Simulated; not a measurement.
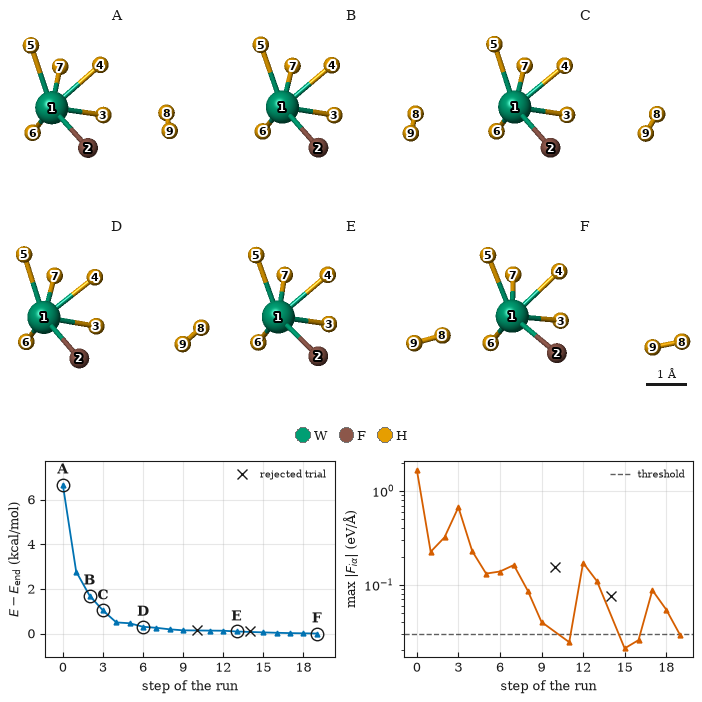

Frames of a relaxation of WH7F, marked on the history of the run. A ball-and-stick model, seen at a tilt.

The run was meant to prepare an end point of a later path (reaction) calculation, from a guessed geometry; whether the relaxed structure still is that end point isn't judged here.

Computed with RKS PBE0-D4/def2-SVP.

The input:
```yaml
crystal:
  periodic: [false, false, false]
  atoms:
    - { symbol: W, position_ang: [-0.412923, -0.421537, 0.337446] }
    - { symbol: F, position_ang: [0.107117, 0.070228, 2.062306] }
    - { symbol: H, position_ang: [1.106808, -0.040112, -0.149743] }
    - { symbol: H, position_ang: [-0.046627, 1.089949, -0.179143] }
    - { symbol: H, position_ang: [-1.711332, 0.330471, -0.450095] }
    - { symbol: H, position_ang: [0.278671, -1.73465, -0.483374] }
    - { symbol: H, position_ang: [-0.107667, -0.146921, -1.292006] }
    - { symbol: H, position_ang: [1.543257, 1.632585, 1.092287] }
    - { symbol: H, position_ang: [1.547097, 1.620586, 1.809522] }
basis:
  gaussian: { orbitals: def2-SVP }
hamiltonian:
  xc: pbe0
  dispersion: d4
relax:
  f_tol: 0.03
  max_steps: 50
```

Command:
```bash
dft run input.yaml --threads 1 --pin off --max-ram 2048MiB --backend cpu --events-out ev --progress --plain --runs-dir out
```

What happens along the run?

Answer. H8 moves most after the best rigid fit: 1.45 Å. Largest moves by element: H 1.45 Å, F 0.23 Å, W 0.22 Å. Near-neighbour distances that change, for instance: W1–H8 2.935 → 4.501 Å, H8–H9 0.717 → 0.761 Å, W1–F2 1.867 → 1.890 Å, W1–H7 1.680 → 1.676 Å. Among the angles between lasting bonds that change: F2–W1–H4 89.2° → 86.5°. The energy falls by 6.67 kcal/mol in 17 accepted moves (19 points after the start). Largest force component: 1.7 eV/Å at the start, 0.029 eV/Å at the end. The line search rejected the trial steps at points 10, 14 of the run, counted from 0. The forces were under the threshold at step 11 (counted from 0), but the run went on from there. From step 0 to 2: H8 moves most (0.39 Å), energy −4.97 kcal/mol. From step 2 to 3: H8 moves most (0.19 Å), energy −0.67 kcal/mol. From step 3 to 6: H8 moves most (0.33 Å), energy −0.73 kcal/mol. From step 6 to 13: H8 moves most (0.34 Å), energy −0.21 kcal/mol. From step 13 to 19: H8 moves most (0.28 Å), energy −0.09 kcal/mol.

| step | E − E(0), kcal/mol | largest force component, eV/Å | note |
| --- | --- | --- | --- |
| 0 | 0.00 | 1.6872 |  |
| 1 | -3.90 | 0.2253 |  |
| 2 | -4.97 | 0.3210 |  |
| 3 | -5.64 | 0.6717 |  |
| 4 | -6.17 | 0.2284 |  |
| 5 | -6.21 | 0.1318 |  |
| 6 | -6.37 | 0.1388 |  |
| 7 | -6.41 | 0.1626 |  |
| 8 | -6.48 | 0.0870 |  |
| 9 | -6.53 | 0.0402 |  |
| 10 | -6.52 | 0.1547 | rejected |
| 11 | -6.54 | 0.0245 |  |
| 12 | -6.54 | 0.1717 |  |
| 13 | -6.58 | 0.1096 |  |
| 14 | -6.55 | 0.0757 | rejected |
| 15 | -6.62 | 0.0210 |  |
| 16 | -6.64 | 0.0258 |  |
| 17 | -6.65 | 0.0877 |  |
| 18 | -6.66 | 0.0545 |  |
| 19 | -6.67 | 0.0293 |  |

The PBE0-D4/def2-SVP relaxation behind this (9 atoms in its input) took 52 s on one thread of Arm Neoverse V2, with a peak memory of 0.15 GiB. The host was shared with other jobs. The program was a development build.
